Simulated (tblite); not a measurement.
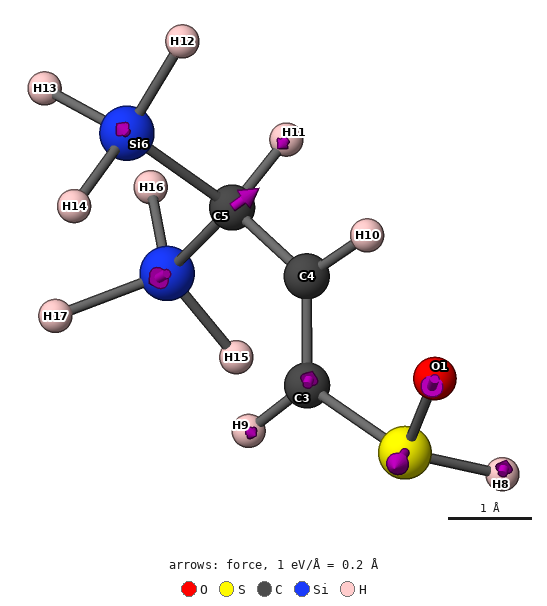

Starting geometry of C$_{3}$H$_{10}$OSSi$_{2}$ with the computed forces as purple arrows. The picture is a ball-and-stick view, seen from a free direction.

Computed with tblite, GFN2-xTB geometry optimisation, gas phase. 

Is this structure relaxed? If not, where do the atoms go?

It isn't relaxed: the largest force vector, on the S atom, is 3.96 eV/Å. The final displacements have little in common with the starting forces (cosine between the two patterns 0.19). An H atom moves most after the best rigid fit: 0.79 Å. Largest moves by element: H 0.79 Å, O 0.72 Å, S 0.39 Å, C 0.26 Å, Si 0.16 Å. Some distances before and after: C–Si 1.832 → 1.907 Å, O–S 1.530 → 1.463 Å, C–Si 1.874 → 1.919 Å, C–H 1.134 → 1.094 Å. Bond angles that change, for instance: C–S–H 111.7° → 91.1°, S–C–H 122.1° → 114.1°, C–C–Si 113.5° → 107.4°. Among other motions, groups turn about C–S by about 25°, C–Si by about 25°. The energy falls by 77.3 kJ/mol in 120 geometry steps.

Run time: the GFN2-xTB geometry optimisation behind this (17 atoms in its input) took 1.6 s of wall time on one thread of Arm Neoverse N1, with a peak memory of 0.18 GiB. The host was shared with other jobs, which can slow a run.
